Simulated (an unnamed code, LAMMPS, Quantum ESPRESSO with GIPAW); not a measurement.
# Si5Al4Li14O23: which units give the 17O lines?

The model is an aluminosilicate glass of 46 atoms, Si5Al4Li14O23, relaxed by DFT. Its 17O parameters were calculated by GIPAW (PBE, shifts against liquid water), field gradients by PAW.

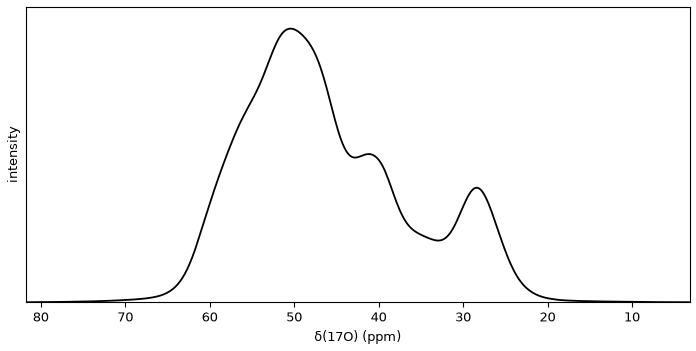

Simulated spectrum: 17O fast MAS, 23.5 T (135.7 MHz), central transition to second order, lines broadened by 4 ppm; rigid lattice, with dipolar and J couplings and satellite transitions left out. Well-separated maxima, weaker and overlapping ones left out (ppm: height): 50.5: 1.00, 28.3: 0.42.

| line | δ_iso (ppm) | \|C_Q\| (MHz) | η_Q |
| --- | --- | --- | --- |
| 1 | 64.6 | 5.16 | 0.61 |
| 2 | 62.3 | 3.31 | 0.23 |
| 3 | 61.9 | 4.34 | 0.21 |
| 4 | 61.4 | 3.02 | 0.69 |
| 5 | 58.0 | 3.09 | 0.18 |
| 6 | 57.1 | 3.13 | 0.24 |
| 7 | 56.7 | 3.20 | 0.18 |
| 8 | 54.6 | 3.69 | 0.29 |
| 9 | 53.8 | 6.24 | 0.14 |
| 10 | 53.2 | 3.73 | 0.19 |
| 11 | 52.7 | 1.62 | 0.91 |
| 12 | 52.4 | 4.06 | 0.53 |
| 13 | 51.9 | 3.39 | 0.12 |
| 14 | 51.6 | 3.27 | 0.16 |
| 15 | 51.3 | 3.14 | 0.31 |
| 16 | 51.2 | 4.74 | 0.47 |
| 17 | 48.9 | 3.79 | 0.54 |
| 18 | 42.8 | 1.94 | 0.61 |
| 19 | 39.8 | 4.60 | 0.16 |
| 20 | 39.5 | 0.83 | 0.55 |
| 21 | 38.1 | 4.57 | 0.29 |
| 22 | 30.5 | 2.15 | 0.62 |
| 23 | 29.0 | 2.66 | 0.05 |

**Question.** What surrounds the O atoms behind each line?

In the model: bridging Si-O-Si: lines 1, 9; non-bridging Si-O: lines 2, 5, 6, 7, 13, 14, 15; bridging Al-O-Si: lines 3, 4, 8, 10, 12, 16, 17, 19, 21; non-bridging Al-O: lines 11, 18, 20; bridging Al-O-Al: lines 22, 23. Some classes lie closer than the error of the calculation, or overlap, so these parameters alone don't settle every line.

| atom | surroundings | further | mean bond (Å) | bridge angle (°) | δ_iso (ppm) |
| --- | --- | --- | --- | --- | --- |
| O36 | bridging Si-O-Si | near 2 Li | 1.679 | 130 | 64.6 |
| O37 | non-bridging Si-O | near 3 Li | 1.606 | - | 62.3 |
| O42 | bridging Al-O-Si | near 2 Li | 1.728 | 124 | 61.9 |
| O29 | bridging Al-O-Si | near 2 Li | 1.728 | 121 | 61.4 |
| O44 | non-bridging Si-O | near 3 Li | 1.632 | - | 58.0 |
| O40 | non-bridging Si-O | near 4 Li | 1.647 | - | 57.1 |
| O39 | non-bridging Si-O | near 3 Li | 1.642 | - | 56.7 |
| O28 | bridging Al-O-Si | near 2 Li | 1.737 | 126 | 54.6 |
| O46 | bridging Si-O-Si | near 2 Li | 1.669 | 162 | 53.8 |
| O43 | bridging Al-O-Si | near 2 Li | 1.724 | 125 | 53.2 |
| O34 | non-bridging Al-O | near 3 Li | 1.726 | - | 52.7 |
| O26 | bridging Al-O-Si | near 1 Li | 1.722 | 137 | 52.4 |
| O41 | non-bridging Si-O | near 3 Li | 1.619 | - | 51.9 |
| O38 | non-bridging Si-O | near 3 Li | 1.617 | - | 51.6 |
| O33 | non-bridging Si-O | near 4 Li | 1.620 | - | 51.3 |
| O25 | bridging Al-O-Si | near 1 Li | 1.709 | 138 | 51.2 |
| O32 | bridging Al-O-Si | near 2 Li | 1.735 | 121 | 48.9 |
| O27 | non-bridging Al-O | near 4 Li | 1.762 | - | 42.8 |
| O45 | bridging Al-O-Si | near 2 Li | 1.741 | 157 | 39.8 |
| O30 | non-bridging Al-O | near 4 Li | 1.738 | - | 39.5 |
| O35 | bridging Al-O-Si | near 2 Li | 1.708 | 149 | 38.1 |
| O24 | bridging Al-O-Al | near 2 Li | 1.783 | 115 | 30.5 |
| O31 | bridging Al-O-Al | near 3 Li | 1.757 | 143 | 29.0 |

Non-bridging oxygens have smaller couplings than bridging ones (mean P_Q 2.7 against 4.2 MHz), as their bonds to the modifiers are more ionic. Al-O-Si bridges have a mean P_Q of 4.2 MHz and Si-O-Si bridges 5.9 MHz, the drop that parts them in ¹⁷O MQMAS. Over the 9 sites of class bridging Al-O-Si, δ_iso falls with the mean bridging angle, by 0.51 ppm for each degree (correlation -0.82). A cell this small, quenched at 20 K/ps, samples local units but gives no reliable shares of them. Non-bridging oxygen on aluminium is rare in real glasses unless modifiers are in large excess, and a fast quench makes more of it. In tests on four oxide crystals this set-up gave field gradients 4 to 9 % above those of a second PAW code at oxygen, and 6 % below at Al in corundum. The response used a single k-point, (¼, ¼, ¼). In tests on three oxide cells of about 25 atoms that left errors of 1 to 3.5 ppm on Si and Al, under 1 ppm on B, Li and H and 5 to 12 ppm on O (r.m.s., against a shifted 2×2×2 mesh); other nuclei were not tested. Spans missed by up to 10 ppm on Si and Al and by tens of ppm on O, so none are given for anions. The reference line of 17O has a scatter of 5.0 ppm.

Measured cost of this study's runs, whether or not they are used above (PBE, Li14Al4Si5O23, 46 atoms), on shared hosts:

| program | run | k-mesh | cutoff | hardware | wall time |
| --- | --- | --- | --- | --- | --- |
| unnamed code | SCF and fields at the nuclei | 2×2×2 | 420 eV | 4 threads of Arm Neoverse V2 | 16 s |

Each time is that of one step. Some steps read the files of earlier runs, which need not all be listed here.

[Hosts, paths, dates, database ids (printed as entryN), source tags and the programs' standing remarks are cut or masked in the printed files.]

[Where a shifted k mesh is named, it is that of the shielding runs; field gradients and relaxations by the unnamed code can have run on the unshifted mesh.]

[This study's Quantum ESPRESSO runs used a patched development version (8.0dev).]
